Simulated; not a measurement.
Geometry relaxation, with input and output: Si4NH12Cl (part 2 of 3)

Si4NH12Cl; RKS PBE0-D4/def2-SVP. The input holds or restrains some coordinates.

Geometry of the input (Å):
```
Si -0.6456  0.1334  -0.0026
Si 1.7341  -1.5704  0.8171
Si -0.8351  1.5950  -1.8255
Si -0.0867  1.3602  1.9513
Cl -2.5858  -0.4824  0.5804
H  0.4196  -1.8437  -0.5525
N  -0.5512  -1.5156  -1.2386
H  2.4302  -2.8255  0.4677
H  1.4736  -1.6779  2.2544
H  2.7353  -0.5165  0.6152
H  -0.9102  2.9981  -1.4104
H  0.3671  1.4675  -2.6627
H  -1.9636  1.3732  -2.7403
H  -0.9618  2.5271  2.1297
H  1.2771  1.8767  1.8255
H  -0.1790  0.6009  3.1991
H  -0.3657  -1.3593  -2.2280
H  -1.3524  -2.1407  -1.1799
```

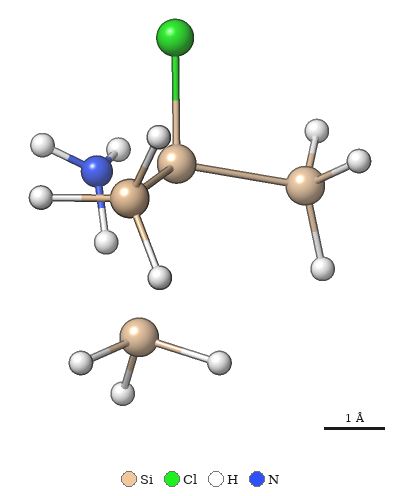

*The geometry at step 13 of the log (ball-and-stick view, seen at a tilt).*

Trajectory as extended XYZ, continued:
```
18
Properties=species:S:1:pos:R:3:forces:R:3 step=6 energy=-45683.87401
Si   -0.7740    0.0974   -0.0216   -0.0856  -1.1136  -0.6085
Si    1.8397   -1.3055    0.6405    0.4302   0.2969   0.4752
Si   -0.6321    1.6183   -1.8065    0.1542   0.0606  -0.0124
Si   -0.1560    1.1860    1.9580    0.0442   0.0285   0.1071
Cl   -2.8749   -0.1289    0.3651    0.1783   0.1063  -0.0128
H     0.3702   -1.7685   -0.5017   -1.6769  -0.0898  -0.8988
N    -0.7265   -1.6849   -1.0593    1.1381   0.7900   1.0977
H     2.4863   -2.6266    0.2714   -0.0124   0.0605  -0.0122
H     1.6031   -1.4267    2.1387    0.0395   0.0218  -0.2149
H     2.9411   -0.2754    0.4980   -0.1639  -0.1033  -0.0459
H    -0.7458    3.0156   -1.2751   -0.0091  -0.0927  -0.0294
H     0.6380    1.4992   -2.5971   -0.0710  -0.0130   0.0763
H    -1.7878    1.3232   -2.7066   -0.0135   0.0031  -0.0447
H    -1.0602    2.3816    2.0448    0.0247  -0.0436   0.0137
H     1.2623    1.6546    1.8254   -0.0972  -0.0531   0.0147
H    -0.3167    0.3409    3.1767   -0.0214  -0.0019  -0.0367
H    -0.5902   -1.5259   -2.0666   -0.1625  -0.1291   0.2088
H    -1.4766   -2.3742   -0.8841    0.3041   0.2725  -0.0774
18
Properties=species:S:1:pos:R:3:forces:R:3 step=7 energy=-45683.90798
Si   -0.7863    0.0948   -0.0320   -0.1373  -1.0663  -0.5238
Si    1.8724   -1.2462    0.5769    0.3507   0.2687   0.3995
Si   -0.5803    1.6018   -1.8173    0.1239   0.0459   0.0061
Si   -0.2016    1.1355    1.9857    0.1115   0.0005   0.0148
Cl   -2.9189    0.0586    0.3276    0.3010  -0.0950  -0.1699
H     0.3768   -1.7762   -0.5005   -1.6261  -0.0722  -0.7203
N    -0.7505   -1.7275   -0.9983    0.7821   0.9209   0.8847
H     2.5243   -2.5625    0.2140    0.0354   0.0074  -0.0220
H     1.6470   -1.3662    2.0735    0.0467   0.0199  -0.1418
H     2.9612   -0.2104    0.4197   -0.1298  -0.0587  -0.0502
H    -0.7047    2.9897   -1.2718   -0.0091  -0.0407  -0.0138
H     0.7028    1.4880   -2.5793   -0.0205  -0.0249   0.0514
H    -1.7198    1.3265   -2.7433   -0.0169  -0.0175  -0.0439
H    -1.0916    2.3376    2.0789   -0.0035  -0.0241  -0.0028
H     1.2199    1.5867    1.8674   -0.0320  -0.0201   0.0483
H    -0.3835    0.2812    3.1922   -0.0296  -0.0511  -0.0249
H    -0.6758   -1.5937   -2.0202   -0.1586  -0.1136   0.4011
H    -1.4914   -2.4175   -0.7734    0.4119   0.3208  -0.0925
18
Properties=species:S:1:pos:R:3:forces:R:3 step=8 energy=-45683.96132
Si   -0.7989    0.1119   -0.0404   -0.3684  -1.2594  -0.6135
Si    1.8995   -1.1789    0.4986    0.2986   0.2694   0.3098
Si   -0.5085    1.6048   -1.8236    0.0681  -0.0718  -0.0109
Si   -0.2234    1.0852    2.0152   -0.0407  -0.1021  -0.0031
Cl   -2.9707    0.1311    0.1578    0.4718   0.0238  -0.0160
H     0.3540   -1.7557   -0.4798   -1.5670  -0.2022  -0.6030
N    -0.8054   -1.7635   -0.8998    0.6883   0.9763   0.4197
H     2.5733   -2.4820    0.1375    0.0399  -0.0184  -0.0404
H     1.7045   -1.2938    1.9963    0.0563   0.0123  -0.0622
H     2.9626   -0.1237    0.3128   -0.1174  -0.0257  -0.0430
H    -0.6486    2.9843   -1.2690   -0.0065   0.0172  -0.0011
H     0.7958    1.4835   -2.5409    0.0143  -0.0103   0.0358
H    -1.6250    1.3361   -2.7806    0.0122  -0.0059  -0.0345
H    -1.1127    2.2842    2.1116   -0.0155   0.0180   0.0259
H     1.2017    1.5263    1.9477   -0.0163  -0.0167   0.0081
H    -0.4492    0.1908    3.1853   -0.0131  -0.0318  -0.0194
H    -0.8257   -1.6877   -1.9389   -0.0563  -0.0682   0.7592
H    -1.5235   -2.4527   -0.5900    0.5514   0.4955  -0.1115
18
Properties=species:S:1:pos:R:3:forces:R:3 step=9 energy=-45684.02335
Si   -0.8099    0.1544   -0.0683   -0.3483  -1.5775  -0.2753
Si    1.8944   -1.1294    0.4577    0.4702   0.3125   0.2448
Si   -0.4226    1.5966   -1.8712    0.0210  -0.0312   0.0241
Si   -0.2808    1.0139    2.0506    0.1156   0.0322  -0.1359
Cl   -2.9716    0.2190    0.1310    0.2834   0.0678  -0.1249
H     0.3259   -1.7452   -0.4584   -1.5510  -0.2060  -0.4074
N    -0.8530   -1.7664   -0.8196    0.5546   1.0086   0.1737
H     2.6198   -2.3926    0.0454    0.0243   0.0282  -0.0319
H     1.8277   -1.2503    1.9713    0.0047   0.0318  -0.1704
H     2.8762   -0.0073    0.1827   -0.1343  -0.1175   0.0221
H    -0.5962    2.9765   -1.3233    0.0096   0.0089  -0.0411
H     0.9156    1.4691   -2.5250   -0.0396  -0.0236   0.0648
H    -1.5058    1.3153   -2.8643    0.0449  -0.0003  -0.0239
H    -1.1487    2.2257    2.1933   -0.0207  -0.0288   0.0425
H     1.1501    1.4404    2.0018   -0.0214   0.0111   0.0868
H    -0.5192    0.0683    3.1797   -0.0307  -0.0343  -0.0846
H    -0.9487   -1.7556   -1.8589    0.0253  -0.0220   0.8123
H    -1.5535   -2.4322   -0.4246    0.5923   0.5403  -0.1757
18
Properties=species:S:1:pos:R:3:forces:R:3 step=10 energy=-45684.08539
Si   -0.8649    0.1526   -0.0412   -0.0551  -1.2172  -0.7930
Si    1.8907   -1.0634    0.3664    0.5864   0.2374   0.3831
Si   -0.3554    1.5509   -1.8567    0.0504  -0.0547  -0.0951
Si   -0.2822    0.9951    2.0657   -0.1164  -0.2066   0.2518
Cl   -3.0111    0.3358    0.0672    0.2801  -0.0455  -0.0134
H     0.2740   -1.7519   -0.4022   -1.3864  -0.1194  -0.5024
N    -0.9068   -1.7818   -0.7569    0.3427   1.0549   0.5365
H     2.6795   -2.2855   -0.0740   -0.0425   0.1060  -0.0156
H     1.8997   -1.1852    1.8881    0.0468   0.0393  -0.2510
H     2.8056    0.1159    0.0526   -0.2375  -0.2057   0.0452
H    -0.5426    2.9617   -1.3877    0.0150  -0.0650  -0.0052
H     1.0278    1.3813   -2.4115   -0.1252   0.0042   0.0874
H    -1.3635    1.2676   -2.9330    0.0835  -0.0104   0.0560
H    -1.1768    2.1806    2.2885    0.0344  -0.0914  -0.0199
H     1.1474    1.4382    2.1481   -0.1454  -0.0999  -0.0839
H    -0.5856   -0.0703    3.0821    0.0736   0.1816  -0.0658
H    -1.0442   -1.8172   -1.7876    0.0948   0.0790   0.6898
H    -1.5918   -2.4242   -0.3080    0.5008   0.4133  -0.2046
18
Properties=species:S:1:pos:R:3:forces:R:3 step=11 energy=-45684.15349
Si   -0.8673    0.2111   -0.0478   -0.1824  -1.5426  -0.6856
Si    1.8981   -1.0069    0.2788    0.6892   0.2705   0.3911
Si   -0.2772    1.5190   -1.9094    0.1732   0.0145  -0.0586
Si   -0.3392    0.8975    2.1337   -0.0099  -0.0471   0.1575
Cl   -2.9983    0.4538   -0.0056    0.0598   0.0441  -0.0100
H     0.2259   -1.7075   -0.3467   -1.2009  -0.1873  -0.4860
N    -0.9657   -1.7563   -0.6606    0.3119   1.1074   0.5976
H     2.7472   -2.1708   -0.2164   -0.1151   0.1505   0.0012
H     2.0036   -1.1251    1.7997    0.0270   0.0116  -0.2782
H     2.7255    0.2343   -0.0639   -0.2450  -0.2650   0.0691
H    -0.4776    2.9505   -1.5013    0.0246  -0.1147  -0.0441
H     1.1421    1.3049   -2.3612   -0.2346   0.0522   0.0760
H    -1.2202    1.2053   -3.0412    0.1041  -0.0274   0.1794
H    -1.2485    2.0672    2.3920    0.0728  -0.1188  -0.0032
H     1.0886    1.3468    2.2413   -0.1903  -0.0882  -0.0249
H    -0.6484   -0.2046    3.1164    0.0816   0.1843  -0.2128
H    -1.1630   -1.8553   -1.6750    0.1590   0.1182   0.6030
H    -1.6257   -2.3637   -0.1330    0.4750   0.4379  -0.2716
18
Properties=species:S:1:pos:R:3:forces:R:3 step=12 energy=-45684.19586
Si   -0.8932    0.2489   -0.0855   -0.0862  -1.5591  -0.1500
Si    1.8760   -0.9552    0.2607    0.8058   0.2155   0.1704
Si   -0.1725    1.5198   -1.9273   -0.0462  -0.1347  -0.1434
Si   -0.3766    0.8323    2.1358   -0.1070  -0.0766   0.0079
Cl   -3.0094    0.5751   -0.0854    0.1031   0.0055  -0.0994
H     0.2027   -1.6757   -0.3389   -1.1374  -0.2346  -0.1562
N    -1.0070   -1.7544   -0.5650    0.0836   1.2259   0.2491
H     2.7460   -2.0448   -0.3624   -0.1255   0.1802   0.0651
H     2.1251   -1.1164    1.7607   -0.0678   0.0131  -0.3041
H     2.5933    0.3445   -0.1066   -0.1557  -0.2598   0.1042
H    -0.4025    2.9688   -1.5988    0.0190  -0.1722  -0.0187
H     1.2542    1.2928   -2.3387   -0.2285   0.0378   0.0930
H    -1.1017    1.1099   -3.0419    0.1533   0.0934   0.1010
H    -1.2992    1.9690    2.4793    0.0873  -0.1076   0.0013
H     1.0453    1.2757    2.2751   -0.1178  -0.0403  -0.0147
H    -0.6712   -0.3407    3.0337    0.0596   0.1655  -0.1485
H    -1.2907   -1.9217   -1.5519    0.2182   0.1457   0.6461
H    -1.6187   -2.3279    0.0569    0.5421   0.5025  -0.4031
18
Properties=species:S:1:pos:R:3:forces:R:3 step=13 energy=-45684.23291
Si   -0.8839    0.2747   -0.0691   -0.1784  -1.6813  -0.4309
Si    1.8908   -0.9328    0.2147    0.6681   0.1803   0.2219
Si   -0.1492    1.4753   -1.9476   -0.0083  -0.0097  -0.0154
Si   -0.4157    0.8188    2.1662   -0.0258  -0.0701  -0.0192
Cl   -2.9911    0.6413   -0.1609    0.0453   0.0072  -0.0224
H     0.1958   -1.6570   -0.3154   -1.1211  -0.2283  -0.1464
N    -1.0186   -1.7349   -0.5152    0.1273   1.2856   0.2938
H     2.7643   -1.9827   -0.4642   -0.1229   0.1697   0.0582
H     2.1615   -1.1417    1.6998   -0.0202   0.0181  -0.2192
H     2.5650    0.3919   -0.1152   -0.0835  -0.1914   0.0785
H    -0.3844    2.9199   -1.6176    0.0137  -0.0839  -0.0606
H     1.2835    1.2556   -2.3170   -0.1288   0.0194   0.0337
H    -1.0433    1.0755   -3.0898    0.0909   0.0292   0.1294
H    -1.3377    1.9373    2.5596    0.0618  -0.1051  -0.0324
H     1.0034    1.2549    2.3085   -0.0376  -0.0091   0.0224
H    -0.6945   -0.3897    3.0135    0.0292   0.1166  -0.0925
H    -1.3308   -1.9227   -1.4877    0.2085   0.1635   0.5792
H    -1.6154   -2.2837    0.1371    0.4820   0.3894  -0.3782
18
Properties=species:S:1:pos:R:3:forces:R:3 step=14 energy=-45684.27373
Si   -0.8914    0.3053   -0.0814   -0.1333  -1.7732  -0.2474
Si    1.8790   -0.9108    0.2077    0.4837   0.1745   0.1758
Si   -0.1212    1.4529   -1.9681    0.0023  -0.0267   0.0307
Si   -0.4189    0.7933    2.1588    0.0014  -0.0014  -0.0694
Cl   -2.9844    0.6959   -0.2158   -0.0386   0.0343  -0.0134
H     0.1695   -1.6346   -0.2741   -1.1265  -0.1824  -0.3141
N    -1.0454   -1.7148   -0.4706    0.9019   1.9225   0.4879
H     2.7398   -1.8467   -0.6087    0.0045   0.0056  -0.0235
H     2.2063   -1.2492    1.6420   -0.0046  -0.0586   0.0153
H     2.5211    0.4395    0.0216   -0.0013   0.0534  -0.0382
H    -0.3866    2.9027   -1.7242   -0.0130   0.0110   0.0027
H     1.3172    1.2414   -2.2819    0.0171  -0.0057  -0.0167
H    -0.9760    0.9900   -3.1037    0.0045  -0.0238  -0.0164
H    -1.3561    1.8745    2.5900   -0.0095   0.0087   0.0209
H     0.9908    1.2403    2.3316    0.0123   0.0038  -0.0089
H    -0.6763   -0.4379    2.9625   -0.0206  -0.0355  -0.0007
H    -1.3917   -1.9047   -1.4134    0.0155  -0.0978   0.0167
H    -1.5758   -2.2373    0.2275   -0.0958  -0.0087  -0.0014
18
Properties=species:S:1:pos:R:3:forces:R:3 step=15 energy=-45684.28673
Si   -0.8908    0.3392   -0.0757   -0.2742  -1.7850  -0.4128
Si    1.8803   -0.8810    0.1893    0.4859   0.1446   0.1241
Si   -0.0911    1.4229   -1.9852   -0.0050   0.0159   0.0238
Si   -0.4395    0.7745    2.1743    0.0110   0.0167  -0.0183
Cl   -2.9772    0.7821   -0.2485    0.0675  -0.0152   0.0151
H     0.1542   -1.5979   -0.2411   -1.1079  -0.2469  -0.1466
N    -1.0623   -1.6871   -0.4226    0.8569   1.7651   0.3166
H     2.7344   -1.7150   -0.7391   -0.0248   0.0323  -0.0306
H     2.2637   -1.3644    1.5694   -0.0047   0.0338  -0.0035
H     2.4687    0.5059    0.0896    0.0175  -0.0078   0.0253
H    -0.3658    2.8797   -1.7922    0.0017  -0.0013  -0.0202
H     1.3516    1.2020   -2.2752    0.0095   0.0011  -0.0062
H    -0.9286    0.9154   -3.1162    0.0088  -0.0149   0.0098
H    -1.3835    1.8388    2.6343    0.0040  -0.0040   0.0153
H     0.9690    1.2193    2.3683   -0.0011  -0.0130   0.0015
H    -0.7029   -0.4841    2.9354   -0.0083  -0.0148  -0.0088
H    -1.3791   -1.9695   -1.3538   -0.0014   0.1333   0.0242
H    -1.6013   -2.1807    0.2888   -0.0353  -0.0398   0.0914
18
Properties=species:S:1:pos:R:3:forces:R:3 step=16 energy=-45684.29394
Si   -0.8982    0.3609   -0.0790   -0.2333  -1.7587  -0.3186
Si    1.8755   -0.8534    0.1850    0.6011   0.1207   0.0864
Si   -0.0668    1.4010   -1.9999   -0.0355   0.0275  -0.0065
Si   -0.4525    0.7580    2.1784    0.0198   0.0017  -0.0090
Cl   -2.9749    0.8288   -0.2737    0.0571  -0.0355   0.0042
H     0.1435   -1.5802   -0.2027   -1.1053  -0.2249  -0.1939
N    -1.0725   -1.6716   -0.3864    0.8084   1.7903   0.3542
H     2.7048   -1.6149   -0.8405   -0.0945   0.0966   0.1273
H     2.2978   -1.4111    1.5334   -0.0054   0.0565  -0.1343
H     2.4505    0.5481    0.1529   -0.0215  -0.0908   0.0208
H    -0.3659    2.8618   -1.8682    0.0106  -0.0420  -0.0141
H     1.3827    1.1880   -2.2622    0.0093   0.0023   0.0126
H    -0.8757    0.8393   -3.1276    0.0114  -0.0027   0.0177
H    -1.3829    1.8109    2.6926    0.0054  -0.0171  -0.0147
H     0.9622    1.1784    2.3810   -0.0077  -0.0073   0.0192
H    -0.7252   -0.5301    2.8885   -0.0022   0.0075   0.0032
H    -1.3977   -1.9611   -1.3122    0.0117   0.0793   0.0313
H    -1.6048   -2.1524    0.3406   -0.0295  -0.0036   0.0146
18
Properties=species:S:1:pos:R:3:forces:R:3 step=17 energy=-45684.29808
Si   -0.9001    0.3706   -0.0765   -0.2230  -1.7908  -0.2964
Si    1.8722   -0.8478    0.1834    0.6460   0.1217   0.0796
Si   -0.0626    1.3918   -2.0050   -0.0053   0.0148  -0.0023
Si   -0.4489    0.7524    2.1823   -0.0290   0.0043   0.0158
Cl   -2.9757    0.8280   -0.2798    0.0337  -0.0036   0.0167
H     0.1364   -1.5720   -0.1921   -1.0959  -0.2457  -0.2098
N    -1.0793   -1.6623   -0.3781    0.7975   1.8198   0.4119
H     2.6911   -1.5836   -0.8663   -0.0873   0.0778   0.0940
H     2.3373   -1.4228    1.5086   -0.0422   0.0388  -0.0999
H     2.4470    0.5530    0.1694   -0.0323  -0.0600   0.0067
H    -0.3772    2.8512   -1.9016    0.0042  -0.0378  -0.0129
H     1.3933    1.1885   -2.2407   -0.0033   0.0078   0.0025
H    -0.8503    0.8011   -3.1334    0.0128   0.0010   0.0255
H    -1.3836    1.8033    2.6936    0.0133  -0.0126  -0.0010
H     0.9640    1.1646    2.4115   -0.0072  -0.0059  -0.0086
H    -0.7364   -0.5396    2.8813   -0.0002   0.0162  -0.0078
H    -1.4114   -1.9356   -1.3060    0.0218   0.0280   0.0305
H    -1.6159   -2.1407    0.3493   -0.0037   0.0260  -0.0445
18
Properties=species:S:1:pos:R:3:forces:R:3 step=18 energy=-45684.30166
Si   -0.8991    0.3796   -0.0688   -0.1824  -1.8064  -0.2652
Si    1.8748   -0.8410    0.1620    0.5735   0.1396   0.1440
Si   -0.0469    1.3799   -2.0013   -0.0226   0.0082  -0.0264
Si   -0.4594    0.7523    2.1929    0.0053  -0.0092   0.0177
Cl   -2.9732    0.8300   -0.2689   -0.0071   0.0202  -0.0031
H     0.1328   -1.5692   -0.1751   -1.0954  -0.2309  -0.2549
N    -1.0824   -1.6533   -0.3675    0.7894   1.8576   0.4638
H     2.6797   -1.5402   -0.9143   -0.0418   0.0396   0.0235
H     2.3615   -1.4484    1.4614   -0.0272   0.0179  -0.0525
H     2.4388    0.5614    0.1848   -0.0167  -0.0235  -0.0012
H    -0.3922    2.8352   -1.9491    0.0011  -0.0416  -0.0074
H     1.4168    1.2000   -2.2128   -0.0284   0.0065   0.0063
H    -0.8107    0.7365   -3.1187    0.0293   0.0163   0.0209
H    -1.3866    1.8072    2.7078    0.0093  -0.0033  -0.0079
H     0.9571    1.1470    2.4313   -0.0108  -0.0043   0.0011
H    -0.7647   -0.5409    2.8827    0.0044   0.0157  -0.0083
H    -1.4136   -1.9096   -1.2997    0.0258  -0.0227   0.0029
H    -1.6329   -2.1263    0.3532   -0.0057   0.0205  -0.0532
18
Properties=species:S:1:pos:R:3:forces:R:3 step=19 energy=-45684.30411
Si   -0.8929    0.3938   -0.0627   -0.1638  -1.8272  -0.2293
Si    1.8764   -0.8371    0.1690    0.5035   0.1649   0.0816
Si   -0.0442    1.3651   -2.0103    0.0102   0.0234  -0.0753
Si   -0.4573    0.7479    2.2021    0.0124   0.0056   0.0146
Cl   -2.9629    0.8533   -0.2600   -0.0472   0.0202  -0.0093
H     0.1319   -1.5629   -0.1602   -1.1057  -0.2198  -0.1881
N    -1.0834   -1.6394   -0.3552    0.7630   1.8771   0.4049
H     2.6399   -1.4552   -0.9808    0.0180   0.0125   0.0235
H     2.4008   -1.5195    1.4150   -0.0226   0.0298  -0.0597
H     2.4177    0.5709    0.2567    0.0110  -0.0283  -0.0026
H    -0.4393    2.8113   -2.0293    0.0114  -0.0942   0.0106
H     1.4314    1.2265   -2.1786   -0.0548   0.0131   0.0011
H    -0.7580    0.6514   -3.1230    0.0539   0.0407   0.0742
H    -1.3722    1.8133    2.7141    0.0000   0.0114   0.0098
H     0.9635    1.1169    2.4578   -0.0222  -0.0034   0.0027
H    -0.7913   -0.5435    2.8821    0.0040   0.0103  -0.0149
H    -1.4050   -1.8903   -1.2917    0.0175  -0.0332  -0.0180
H    -1.6551   -2.1024    0.3549    0.0113  -0.0029  -0.0257
18
Properties=species:S:1:pos:R:3:forces:R:3 step=20 energy=-45684.30624
Si   -0.8953    0.3973   -0.0542   -0.1623  -1.8037  -0.3176
Si    1.8760   -0.8346    0.1477    0.5382   0.1598   0.1125
Si   -0.0362    1.3515   -2.0056   -0.0160   0.0520  -0.0740
Si   -0.4597    0.7562    2.2099    0.0071  -0.0219   0.0256
Cl   -2.9639    0.8661   -0.2558   -0.0207   0.0085   0.0038
H     0.1251   -1.5574   -0.1531   -1.0923  -0.2336  -0.1999
N    -1.0899   -1.6352   -0.3492    0.7568   1.8613   0.4221
H     2.6468   -1.4230   -1.0143   -0.0189   0.0104   0.0323
H     2.4017   -1.5450    1.3779   -0.0170   0.0297  -0.0603
H     2.4234    0.5693    0.2691   -0.0087  -0.0294   0.0012
H    -0.4651    2.7879   -2.0436    0.0238  -0.0879  -0.0058
H     1.4438    1.2444   -2.1580   -0.0586   0.0113   0.0111
H    -0.7201    0.6113   -3.1201    0.0484   0.0398   0.0824
H    -1.3710    1.8249    2.7211   -0.0034   0.0077  -0.0001
H     0.9607    1.1141    2.4822   -0.0182  -0.0073  -0.0179
H    -0.8070   -0.5376    2.8783    0.0039   0.0116   0.0045
H    -1.4016   -1.8912   -1.2879    0.0192   0.0014  -0.0112
H    -1.6679   -2.0987    0.3553    0.0187  -0.0098  -0.0088
```

Timing: the PBE0-D4/def2-SVP run behind this (18 atoms in its input) needed 64 s of wall time on one NVIDIA H100 GPU, with 4 threads of AMD EPYC 7R13. The command was `dft run in.yaml --threads 4 --pin off --events-out ev --progress --plain --max-ram 66560MiB --backend cuda --devices 0, --max-vram 37GiB`. The host and GPU were shared, so the time is rough. The program was a development build.
